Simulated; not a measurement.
# 5-layer F-CC-F chair (AA) in a perpendicular field, part 2 of 3

Wanted: the out-of-plane response of the 5-layer F-CC-F chair (AA). A positive field points along +c.

Plane-wave DFT, PBE-D3(BJ), built-in PAW.

So far. Step 2 (Relaxation): The lattice constant a goes from 2.508 to 2.598 Å.

In doubt: Bader basins on short bonds can need a finer grid (steps 3, 8), which would bear on Bader charges.

### Step 3. Atoms held, field 0

A sawtooth potential applies the field, turning back in the middle of the vacuum. With the dipole correction the typed value is the field outside the slab. The induced dipole is small, so the SCF threshold is tight.

The cell differs from the one that the last finished run ended in (c 77.067 → 44.959 Å).

Input file input.yaml:

```yaml
crystal:
  lattice:
    - [2.5975701645, 0.0, 0.0]
    - [-1.2987850822, 2.2495617505, 0.0]
    - [0.0, 0.0, 44.9589871045]
  atoms:
    - { symbol: F, position: [0.6666666667, 0.3333333333, 0.2001824458] }
    - { symbol: C, position: [0.6666666667, 0.3333333333, 0.2306867413] }
    - { symbol: C, position: [0.3333333333, 0.6666666667, 0.2416337807] }
    - { symbol: F, position: [0.3333333333, 0.6666666667, 0.2721310588] }
    - { symbol: F, position: [0.6666666667, 0.3333333333, 0.3321620703] }
    - { symbol: C, position: [0.6666666667, 0.3333333333, 0.3626588346] }
    - { symbol: C, position: [0.3333333333, 0.6666666667, 0.3736033842] }
    - { symbol: F, position: [0.3333333333, 0.6666666667, 0.4040999638] }
    - { symbol: F, position: [0.6666666667, 0.3333333333, 0.4640312076] }
    - { symbol: C, position: [0.6666666667, 0.3333333333, 0.4945277635] }
    - { symbol: C, position: [0.3333333333, 0.6666666667, 0.5054722365] }
    - { symbol: F, position: [0.3333333333, 0.6666666667, 0.5359687924] }
    - { symbol: F, position: [0.6666666667, 0.3333333333, 0.5959000362] }
    - { symbol: C, position: [0.6666666667, 0.3333333333, 0.6263966158] }
    - { symbol: C, position: [0.3333333333, 0.6666666667, 0.6373411654] }
    - { symbol: F, position: [0.3333333333, 0.6666666667, 0.6678379297] }
    - { symbol: F, position: [0.6666666667, 0.3333333333, 0.7278689412] }
    - { symbol: C, position: [0.6666666667, 0.3333333333, 0.7583662193] }
    - { symbol: C, position: [0.3333333333, 0.6666666667, 0.7693132587] }
    - { symbol: F, position: [0.3333333333, 0.6666666667, 0.7998175542] }
kpoints:
  mp_grid: { grid: [24, 24, 1] }
  band_path:
    path: [[0, 0, 0], [0.5, 0, 0], [0.33333333, 0.33333333, 0], [0, 0, 0]]
    npoints: 16
hamiltonian:
  xc: pbe
  dispersion: d3bj
scf:
  occupations: { method: fermi_dirac, width: 0.02585 }
  convergence: { dr2_threshold: 1.0e-10 }
efield:
  axis: 3
  dipole_correction: true
  ramp_position: 0.97
  ramp_width: 0.06
  amplitude: 0
output:
  dos: { projected: true, e_range: [-6, 5] }
  bader: true
  write_potential: true
  write_density: true
  volumetric_format: npy
  elf: true
```

Run with:

```
dft run input.yaml --threads 8 --pin off --max-ram 12288MiB --backend cpu --events-out ev --progress --plain --runs-dir out
```

Numbers of over 12 decimals in the logs are rounded to 6 here.

The program printed:

```text
[...]
Crystal: 20 atoms, lattice volume = 262.713 Å³
Basis set: ecut = 420 eV, 5281 PW (Γ)
Bands: 75, of which v1, the nominal top of the filled ones, is band 55 counted from 1 (54 counted from 0)
Symmetry: 6 space group operations
k-points: 61 of 576 (time reversal used)
[...]
SCF iter   1: F=—  HF=-10583.258517 eV  |F-HF|=—  |Δ(HF+E_count)|=         —  Δρ=7.48e-3  dr2=6.05e-2  ethr=1.77e-3  p=0.000 e·Å  D=1.11e-13 V/Å  ΔV_dip=-0.00 eV  dr2_dipole=3.64e-8  V_vac-E_F(+/−)=6.01/6.01 eV  ⟨swp⟩=7.7  Hψ=21017  notcnv=0  defer=252
efield: sawtooth ramp at fractional position 0.9700 (set: `efield.ramp_position`, or a place that a band, a saddle search or an elastic batch's reference lends), width 0.0600; the density the first Hamiltonian is built on has a dipole p = 0.000 e·Å; the dipole correction subtracts the counter field D = 1.11e-13 V/Å, which shifts the + side's vacuum level by -0.00 eV against the − side's; the planar-averaged density in the ramp window peaks in size at 1.4e-5 e/Å³
[...]
SCF iter   2: F=—  HF=-10583.252382 eV  |F-HF|=—  |Δ(HF+E_count)|=   6.14e-3  Δρ=3.29e-3  dr2=1.61e-2  ethr=5.50e-5  p=0.000 e·Å  D=4.60e-5 V/Å  ΔV_dip=-0.00 eV  dr2_dipole=2.63e-8  V_vac-E_F(+/−)=6.12/6.12 eV  ⟨swp⟩=2.4  Hψ=8607  notcnv=0  defer=890
[...]
SCF iter  11: F=-10583.251311 eV  HF=-10583.251311 eV  |F-HF|=1.86e-10  |Δ(HF+E_count)|=  3.64e-12  Δρ=1.41e-7  dr2=3.89e-11  ethr=1.00e-12  p=-0.000 e·Å  D=-1.81e-7 V/Å  ΔV_dip=0.00 eV  dr2_dipole=1.98e-13  V_vac-E_F(+/−)=6.16/6.16 eV  ⟨swp⟩=15.5  Hψ=20826  notcnv=0
SCF 1 converged in 11 iterations: F = -10583.251311 eV  dr2 = 3.89e-11
[...]
NSCF: frozen V_eff on 49 k-points
efield: sawtooth ramp at fractional position 0.9700 (kept from the solve that this one continues, or follows in the run), width 0.0600; the density the first Hamiltonian is built on has a dipole p = -0.000 e·Å; the dipole correction subtracts the counter field D = -1.81e-7 V/Å, which shifts the + side's vacuum level by +0.00 eV against the − side's; the planar-averaged density in the ramp window peaks in size at 1.3e-5 e/Å³
[...]
SCF converged after 11 iterations
Free energy (F): -10583.251311 eV
[...]
Internal energy: -10583.251311 eV  (E = F + TS)
E sigma→0 (E₀):  -10583.251311 eV
Fermi energy:    1.938485 eV
Dipole field:    D = 0.000000 V/Å  (p = 0.000000 e·Å, saw-weighted, corrected)
Work function:   Φ+ = 6.1557 eV   Φ− = 6.1557 eV
Levels:          The Fermi level and band energies are counted from a zero that moves with the ramp; work functions are not
[...]
--- Band table (eV; the first three rows and the last of 61) ---
  k-point 0: bands = [... 51 lower, 0.4011, 0.4011, 0.4026, 0.4026, 3.4111, 3.5018, 3.6337, 3.7763, ... 16 higher]
  k-point 1: bands = [... 51 lower, 0.3501, 0.3538, 0.3570, 0.3587, 3.5144, 3.6054, 3.7378, 3.8813, ... 16 higher]
  k-point 2: bands = [... 51 lower, 0.2277, 0.2323, 0.2363, 0.2384, 3.7811, 3.8713, 4.0032, 4.1470, ... 16 higher]
  k-point 60: bands = [... 51 lower, -2.6411, -2.6052, -2.5708, -2.5464, 9.3023, 9.3023, 9.3237, 9.3237, ... 16 higher]
--- Bader charges: 20 sites ---
  site symbol  charge [e]  shift [e]
     0      F     -0.6021     0.0040
     1      C      0.6020     0.0040
     2      C      0.6022     0.0040
     3      F     -0.6021     0.0040
     4      F     -0.6023     0.0040
     5      C      0.6023     0.0040
     6      C      0.6022     0.0040
     7      F     -0.6022     0.0040
     8      F     -0.6023     0.0040
     9      C      0.6023     0.0040
    10      C      0.6023     0.0040
    11      F     -0.6023     0.0040
    12      F     -0.6022     0.0040
    13      C      0.6022     0.0040
    14      C      0.6023     0.0040
    15      F     -0.6023     0.0040
    16      F     -0.6021     0.0040
    17      C      0.6022     0.0040
    18      C      0.6020     0.0040
    19      F     -0.6021     0.0040
  estimated error of the sums over rays = 5.9e-4 e
```

Wall time 53 s (8 threads of Arm Neoverse V2, shared host); peak memory 1.9 GiB.

Numbers from this step:

```
dipole along the normal            : 4.94e-7 e·Å
gap along the path                 : 3.008 eV
smallest direct gap along the path : 3.008 eV
ionisation energy, upper face      : 7.692 eV
electron affinity, upper face      : 4.683 eV
gap, the smaller of path and mesh  : 3.008 eV
```

The electron's electrostatic potential energy less the Fermi level oscillates, so the rows of the table below give means over windows of 5.9 Å about each position, cut where the curve ends. Its maxima inside the range that stand out by 2 % of the span (Å: eV): 10.7: -10.00, 13.6: 2.19, 16.6: -9.99, 19.5: 2.17, 22.5: -9.99, 25.4: 2.17, 28.4: -9.99, 31.3: 2.19, 34.3: -10.00. Its minima: 10.1: -10.4, 11.1: -10.4, 16.0: -10.4, 17.0: -10.4, 21.9: -10.4, 23.0: -10.4, 28.0: -10.4, 28.9: -10.4, 33.9: -10.4, 34.8: -10.4.

Running mean over a fixed 2.7 Å (it still follows the layers) of the planar mean; the ramp of the sawtooth is left out. Electron's electrostatic potential energy less the Fermi level against z; means over each step:

```csv
z (Å),electron's electrostatic potential energy less the Fermi level (eV)
6.60,3.89
12.50,-4.08
18.40,-4.10
24.30,-4.10
30.20,-4.09
36.10,-2.16
```

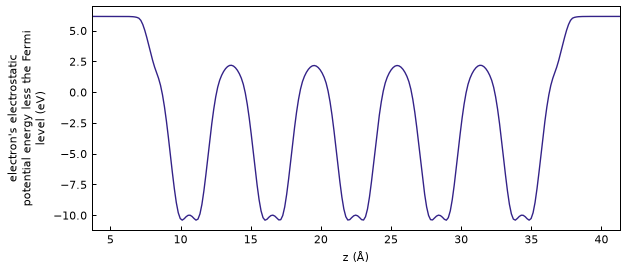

Electron's electrostatic potential energy less the Fermi level, plotted against z.

The density of states has structure finer than the step of the table below, so its rows give means over 0.5 eV, whole bins alone (the curve runs from -6 to 3.46 eV). Peaks (eV: height): -5.48: 34.5, -5.12: 29.8, -2.99: 11.1.

Table of density of states by energy, zero at the Fermi level of the run, which the smearing sets inside the gap; means over each step:

```csv
energy (eV),density of states (states/eV a cell)
-5.5,16.6
-5.0,19.3
-4.5,6.46
-4.0,4.78
-3.5,5.44
-3.0,7.50
-2.5,4.13
-2.0,2.63
-1.5,0.771
-1.0,0
-0.5,0
0.0,0
0.5,0
1.0,0
1.5,0.115
2.0,0.680
2.5,1.10
3.0,1.62
```

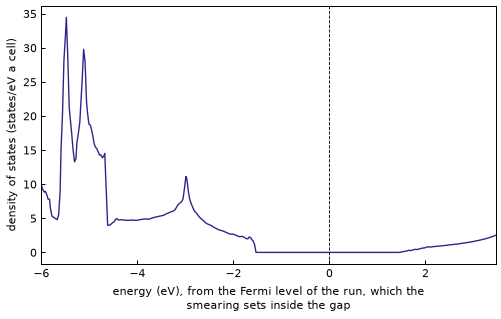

Density of states against energy.

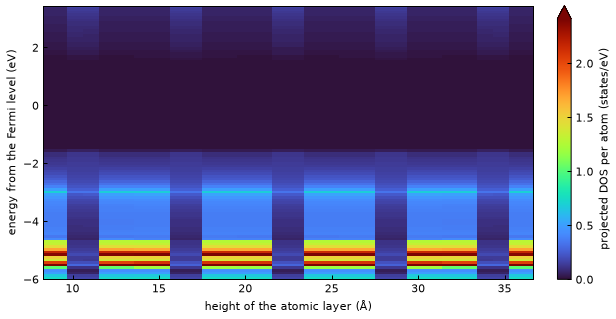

Projected DOS per atom over height of the atomic layer and energy from the Fermi level. Layers: F C C F F C C F F C C F F C C F F C C F from below.

The electronic bands at the labelled points (eV, zero at the Fermi level of the run, which the smearing sets inside the gap):

```csv
point,band 52,band 53,band 54,band 55,band 56,band 57,band 58,band 59
Γ,-1.54,-1.54,-1.54,-1.54,1.47,1.56,1.70,1.84
M,-2.98,-2.97,-2.96,-2.95,3.89,3.90,3.92,3.93
K,-4.58,-4.54,-4.51,-4.48,7.36,7.36,7.39,7.39
Γ,-1.54,-1.54,-1.54,-1.54,1.47,1.56,1.70,1.84
```

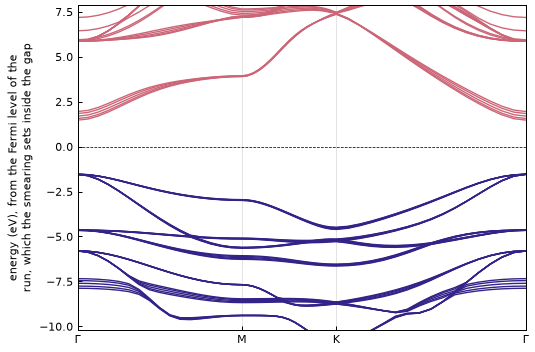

Electronic bands along the path; lines of filled and empty bands in two colours.

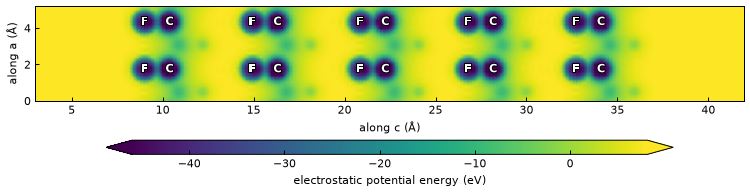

Electrostatic potential energy in the ca plane at fractional y = 0.333, with atoms of F and C within 0.2 Å of it. With pseudopotentials it is smooth inside the atoms' cores, unlike the true potential. The far vacuum is left out of the map.

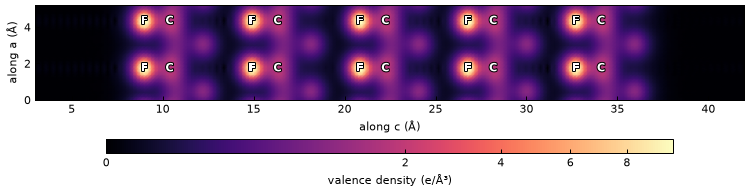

Valence density in the ca plane at fractional y = 0.333, with atoms of F and C within 0.2 Å of it. It is the smooth field of the valence electrons, not physical close to the nuclei. The colour scale is stretched toward low values. The far vacuum is left out of the map.

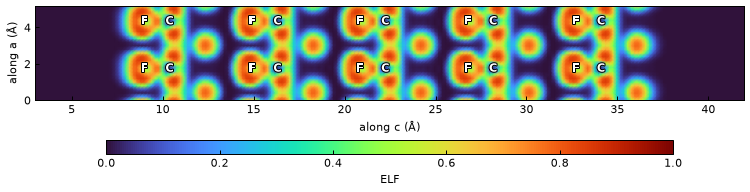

ELF in the ca plane at fractional y = 0.333, with atoms of F and C within 0.2 Å of it. It is the smooth field of the valence electrons, not physical close to the nuclei. The far vacuum is left out of the map.

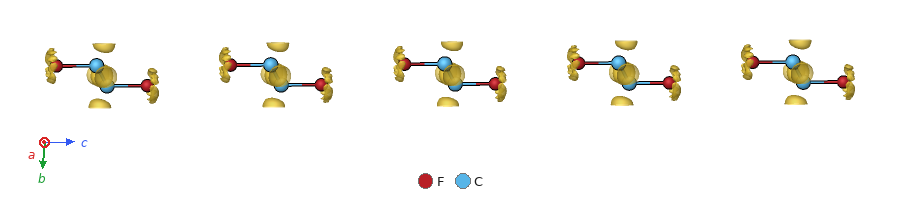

Surface of ELF = 0.85.

The gap is 3.01 eV, with the valence edge 7.69 eV and the conduction edge 4.68 eV under the upper vacuum level.

### Step 4. Atoms held, field 0.05 V/Å

Changes to input.yaml since step 3:

```diff
@@ -42,6 +42,4 @@
   ramp_width: 0.06
-  amplitude: 0
+  amplitude: 0.05
 output:
-  dos: { projected: true, e_range: [-6, 5] }
-  bader: true
   write_potential: true
@@ -49,2 +47 @@
   volumetric_format: npy
-  elf: true
```

The program printed:

```text
[...]
Crystal: 20 atoms, lattice volume = 262.713 Å³
Basis set: ecut = 420 eV, 5281 PW (Γ)
Bands: 75, of which v1, the nominal top of the filled ones, is band 55 counted from 1 (54 counted from 0)
Symmetry: 6 space group operations
k-points: 61 of 576 (time reversal used)
[...]
k-point 0: bands = [... 51 lower, 0.5214, 0.5214, 0.6483, 0.6483, 3.2800, 3.4851, 3.6457, 3.8023, ... 16 higher]
  k-point 1: bands = [... 51 lower, 0.3943, 0.4771, 0.5213, 0.6040, 3.3835, 3.5890, 3.7501, 3.9073, ... 16 higher]
  k-point 2: bands = [... 51 lower, 0.1857, 0.2308, 0.3554, 0.4825, 3.6497, 3.8551, 4.0161, 4.1733, ... 16 higher]
  k-point 60: bands = [... 51 lower, -2.7325, -2.6078, -2.4823, -2.3460, 9.0897, 9.1035, 9.2202, 9.2344, ... 16 higher]
[key lines of the parts left out:]
SCF converged after 13 iterations
Free energy (F): -10583.252005 eV
Fermi energy:    1.977834 eV
Dipole field:    D = 0.019134 V/Å  (p = 0.027780 e·Å, saw-weighted, corrected)
```

Elapsed: 34 s, on 8 threads; peak memory 1.9 GiB.

The dipole is 0.0278 e·Å, and the gap 2.632 eV.

### Step 5. Atoms held, field -0.05 V/Å

Changes to input.yaml since step 4:

```diff
@@ -42,3 +42,3 @@
   ramp_width: 0.06
-  amplitude: 0.05
+  amplitude: -0.05
 output:
```

The program printed:

```text
[...]
Crystal: 20 atoms, lattice volume = 262.713 Å³
Basis set: ecut = 420 eV, 5281 PW (Γ)
Bands: 75, of which v1, the nominal top of the filled ones, is band 55 counted from 1 (54 counted from 0)
Symmetry: 6 space group operations
k-points: 61 of 576 (time reversal used)
[...]
k-point 0: bands = [... 51 lower, 0.5214, 0.5214, 0.6483, 0.6483, 3.2800, 3.4851, 3.6457, 3.8023, ... 16 higher]
  k-point 1: bands = [... 51 lower, 0.3943, 0.4771, 0.5213, 0.6040, 3.3835, 3.5890, 3.7501, 3.9073, ... 16 higher]
  k-point 2: bands = [... 51 lower, 0.1857, 0.2308, 0.3554, 0.4825, 3.6497, 3.8551, 4.0161, 4.1733, ... 16 higher]
  k-point 60: bands = [... 51 lower, -2.7325, -2.6078, -2.4823, -2.3460, 9.0897, 9.1035, 9.2202, 9.2344, ... 16 higher]
[key lines of the parts left out:]
SCF converged after 13 iterations
Free energy (F): -10583.252005 eV
Fermi energy:    1.977833 eV
Dipole field:    D = -0.019134 V/Å  (p = -0.027779 e·Å, saw-weighted, corrected)
```

Elapsed: 35 s, on 8 threads; peak memory 1.9 GiB.

The dipole is -0.0278 e·Å, and the gap 2.632 eV.

### Step 6. Atoms held, field 0.1 V/Å

Changes to input.yaml since step 5:

```diff
@@ -42,3 +42,3 @@
   ramp_width: 0.06
-  amplitude: -0.05
+  amplitude: 0.1
 output:
```

The program printed:

```text
[...]
Crystal: 20 atoms, lattice volume = 262.713 Å³
Basis set: ecut = 420 eV, 5281 PW (Γ)
Bands: 75, of which v1, the nominal top of the filled ones, is band 55 counted from 1 (54 counted from 0)
Symmetry: 6 space group operations
k-points: 61 of 576 (time reversal used)
[...]
k-point 0: bands = [... 51 lower, 0.6460, 0.6460, 0.8976, 0.8976, 3.0659, 3.3888, 3.6508, 3.9051, ... 16 higher]
  k-point 1: bands = [... 51 lower, 0.5189, 0.6016, 0.7706, 0.8533, 3.1696, 3.4931, 3.7554, 4.0098, ... 16 higher]
  k-point 2: bands = [... 51 lower, 0.2308, 0.4351, 0.4800, 0.7318, 3.4355, 3.7591, 4.0217, 4.2760, ... 16 higher]
  k-point 60: bands = [... 51 lower, -2.7413, -2.6075, -2.3580, -2.1009, 8.8365, 8.8643, 9.0887, 9.1170, ... 16 higher]
[key lines of the parts left out:]
SCF converged after 13 iterations
Free energy (F): -10583.254089 eV
Fermi energy:    1.995365 eV
Dipole field:    D = 0.038268 V/Å  (p = 0.055559 e·Å, saw-weighted, corrected)
```

The job ended after 35 s (8 threads; peak memory 1.9 GiB; 4.6 min of CPU time).

The dipole is 0.0556 e·Å, and the gap 2.168 eV.

### Step 7. Atoms held, field 0.2 V/Å

Changes to input.yaml since step 6:

```diff
@@ -42,3 +42,3 @@
   ramp_width: 0.06
-  amplitude: 0.1
+  amplitude: 0.2
 output:
```

The program printed:

```text
[...]
Crystal: 20 atoms, lattice volume = 262.713 Å³
Basis set: ecut = 420 eV, 5281 PW (Γ)
Bands: 75, of which v1, the nominal top of the filled ones, is band 55 counted from 1 (54 counted from 0)
Symmetry: 6 space group operations
k-points: 61 of 576 (time reversal used)
[...]
k-point 0: bands = [... 51 lower, 0.8952, 0.8952, 1.3964, 1.3964, 2.5922, 3.1492, 3.6513, 4.1497, ... 16 higher]
  k-point 1: bands = [... 51 lower, 0.7681, 0.8509, 1.2694, 1.3521, 2.6960, 3.2537, 3.7559, 4.2543, ... 16 higher]
  k-point 2: bands = [... 51 lower, 0.4328, 0.7293, 0.9340, 1.2306, 2.9616, 3.5199, 4.0222, 4.5206, ... 16 higher]
  k-point 60: bands = [... 51 lower, -2.3236, -2.2205, -2.1080, -1.6035, 8.3253, 8.3812, 8.8252, 8.8818, ... 16 higher]
[key lines of the parts left out:]
SCF converged after 13 iterations
Free energy (F): -10583.262423 eV
Fermi energy:    2.007890 eV
Dipole field:    D = 0.076538 V/Å  (p = 0.111121 e·Å, saw-weighted, corrected)
```

Elapsed: 36 s, on 8 threads; peak memory 1.9 GiB; 4.7 min of CPU time.

The dipole is 0.111 e·Å, and the gap 1.196 eV.

### Step 8. Single point, field 0.3 V/Å

Changes to input.yaml since step 7:

```diff
@@ -42,4 +42,6 @@
   ramp_width: 0.06
-  amplitude: 0.2
+  amplitude: 0.3
 output:
+  dos: { projected: true, e_range: [-6, 5] }
+  bader: true
   write_potential: true
@@ -47 +49,2 @@
   volumetric_format: npy
+  elf: true
```

The program printed:

```text
[...]
Crystal: 20 atoms, lattice volume = 262.713 Å³
Basis set: ecut = 420 eV, 5281 PW (Γ)
Bands: 75, of which v1, the nominal top of the filled ones, is band 55 counted from 1 (54 counted from 0)
Symmetry: 6 space group operations
k-points: 61 of 576 (time reversal used)
[...]
1      C      0.5978     0.0042
     2      C      0.6063     0.0038
     3      F     -0.5961     0.0040
     4      F     -0.6082     0.0041
     5      C      0.5982     0.0042
     6      C      0.6063     0.0038
     7      F     -0.5963     0.0040
[...]
16      F     -0.6080     0.0040
    17      C      0.5981     0.0042
    18      C      0.6061     0.0038
    19      F     -0.5956     0.0040
  estimated error of the sums over rays = 5.9e-4 e
[key lines of the parts left out:]
SCF converged after 14 iterations
Free energy (F): -10583.276318 eV
Fermi energy:    2.012028 eV
Dipole field:    D = 0.115335 V/Å  (p = 0.167449 e·Å, saw-weighted, corrected)
```

It took 59 s on 8 threads; peak memory 1.9 GiB; 7.8 min of CPU time.

The dipole is 0.167 e·Å, and the gap 0.229 eV.

(Part 2 of 3 ends here.)

[Logs are printed without paths, hosts, clocks, repeated set-up lines and the standing remarks that a program may print on its own settings, such as how far it seeks lower states.]

[Hosts, paths, dates, database ids (printed as entryN), source tags and the programs' standing remarks are cut or masked in the printed files.]

[Maps of the electrostatic potential energy from the program leave out the sawtooth potential of an applied field or a dipole correction, so their vacuum need not be flat; planar profiles and work functions include it.]
